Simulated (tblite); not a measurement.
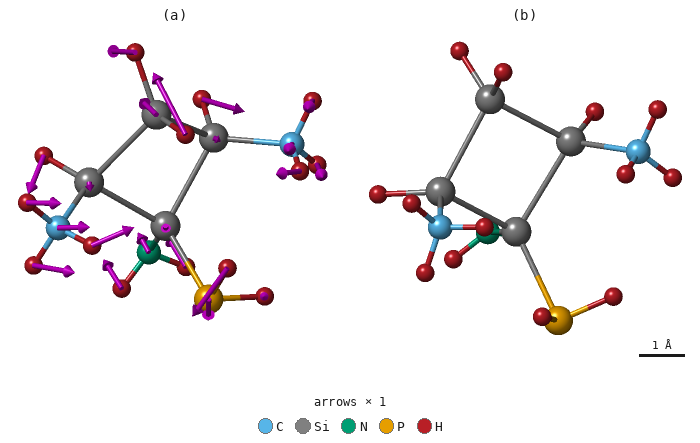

The structure of C2H14NPSi4 before (left) and after (right) a relaxation, at one scale. The purple arrows give the displacements, at their true length.

Style: ball-and-stick. Shown at a tilt.

Computed with GFN2-xTB geometry optimisation, gas phase (tblite 0.8.0). 

> What changed between the two?

After 159 geometry steps the energy has fallen by 0.893 eV. An H atom moves most after the best rigid fit: 1.73 Å. By element the largest moves are H 1.73 Å, Si 0.88 Å, P 0.87 Å, C 0.85 Å, N 0.60 Å. Some distances before and after: Si–Si 2.269 → 2.393 Å, P–Si 2.189 → 2.283 Å, C–Si 1.822 → 1.910 Å, Si–Si 2.290 → 2.368 Å. Among the angles between lasting bonds that change: H–Si–H 113.9° → 102.2°, C–Si–H 113.7° → 104.4°, Si–Si–N 115.7° → 106.4°. Among other motions, torsion angles change about P–Si by about 45°, Si–Si by about 40°, Si–Si by about 40°.

Run time: the GFN2-xTB geometry optimisation behind this (22 atoms in its input) took 2.5 s of wall time on one thread of Arm Neoverse V1, with a peak memory of 0.18 GiB. The host was shared, so the time is rough.
